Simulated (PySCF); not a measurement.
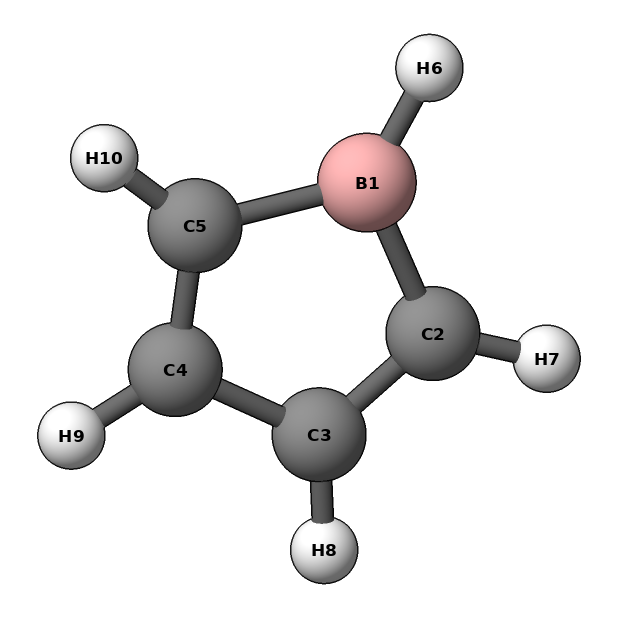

The questions are on isotropic NMR shieldings of the H atoms. Computed geometry: GFN2-xTB optimisation. No frequency run is at hand to confirm it as a minimum. Level of theory: GIAO PBE0/pcSseg-1 NMR shielding, non-relativistic, gas phase (PySCF 2.14.0).

Give the isotropic NMR shieldings of the H atoms atom by atom.

```csv
atom,σ (ppm)
H6,24.53
H7,26.27
H8,25.09
H9,25.09
H10,26.27
```

The geometry is semi-empirical. Around B such bond lengths and angles can be off by a tenth of an ångström or more and by several degrees, and values that hang on the shape move with them.

The PBE0/pcSseg-1 NMR shielding run behind this (10 atoms in its input) took 8.7 s of wall time on one thread (processor not recorded).
